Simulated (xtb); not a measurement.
**C$_{2}$H$_{5}$AlFNO$_{2}$ (charge −1): optimise calculation**

The run: optimise calculation of C$_{2}$H$_{5}$AlFNO$_{2}$, charge −1, multiplicity 2. Method and program: GFN-FF (xtb 6.7.1).

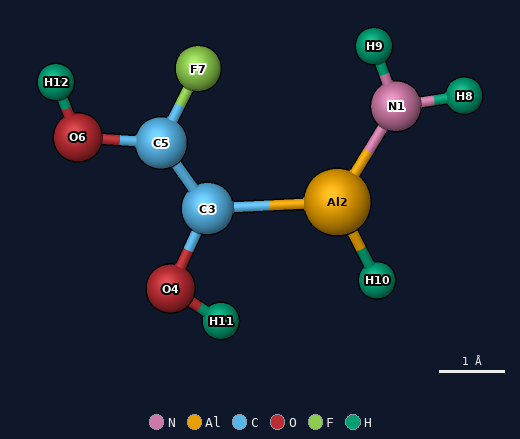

*The structure (ball-and-stick view, seen at a tilt; atoms are numbered from 1 in the order of the input). Sticks mark near contacts.*

## The input (mol.json)
```
{
 "schema_name": "qcschema_molecule",
 "schema_version": 2,
 "symbols": [
  "N",
  "Al",
  "C",
  "O",
  "C",
  "O",
  "F",
  "H",
  "H",
  "H",
  "H",
  "H"
 ],
 "geometry": [
  0.08352589,
  -4.28172823,
  -1.47928139,
  -0.65782689,
  -2.39998997,
  1.14903096,
  -0.21496202,
  1.38701929,
  1.15515179,
  -0.95194198,
  2.60655783,
  3.35724964,
  0.83197649,
  2.60813953,
  -0.74115059,
  1.36955444,
  5.01702822,
  -0.99526962,
  1.48605228,
  1.3920214,
  -2.78847798,
  -0.23975522,
  -6.28285182,
  -1.70215569,
  0.77291877,
  -3.75704955,
  -3.20781577,
  -1.924807,
  -3.40471578,
  3.38297637,
  -1.67961882,
  1.21160168,
  4.32188679,
  2.11553328,
  5.55254826,
  -2.57721416
 ],
 "molecular_charge": -1,
 "molecular_multiplicity": 2
}
```

## File input.inp
```
$fix
   atoms: 5,6
$end
```

Run as:
```bash
xtb mol.json --gfnff --input input.inp --cma -o | tee out.txt
```

## The program's output
```
* xtb version 6.7.1
########################################################################
[ERROR] Program stopped due to fatal error
-2- reading geometry input 'mol.json' failed
-1- JSON support not enabled
########################################################################
```

## What the run reported

- outcome: refused by the program
- hardware: 1 thread of Arm Neoverse N1, 54 GiB of memory available, shared host

The program refused the input.

Time and hardware: the xtb run behind this (12 atoms in its input) lasted 0.03 s of wall time on one thread of Arm Neoverse N1. The machine was shared with other jobs.
